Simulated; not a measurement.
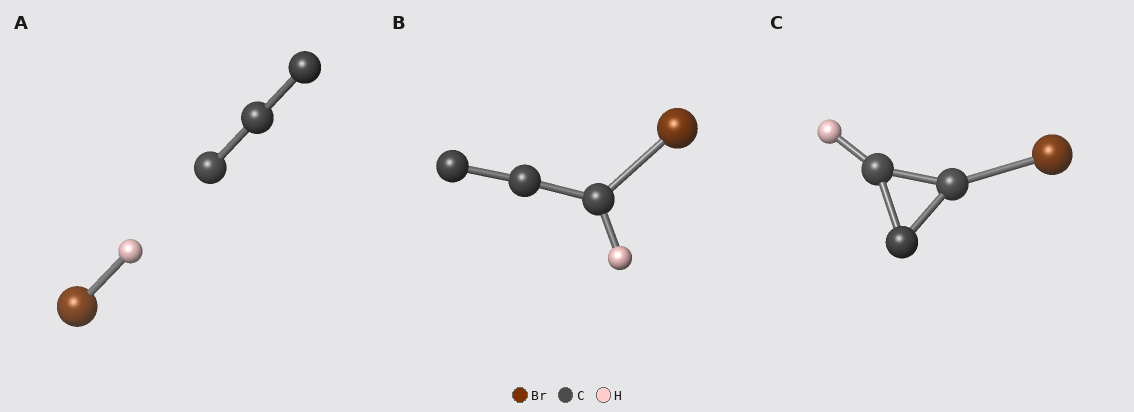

3 stationary structures of one formula. Geometries: PBE0-D4/def2-TZVP. Electronic energies: RHF-CCSD(T) (frozen core)/def2-TZVPP, without zero-point energy. No frequency run is at hand to confirm each as a minimum.

### Which is lowest in energy, and by how much?

C is lowest (Cs); B lies 12.5 kcal/mol above it (Cs), A lies 62.5 kcal/mol above it (C∞v).

Cost: 3 timed runs behind this (CCSD(T)/def2-TZVPP; inputs of 5 atoms) took 15 to 28 s of wall time each, on 2 threads of Intel Xeon Platinum 8259CL. The hosts were shared, and the program was a development build.
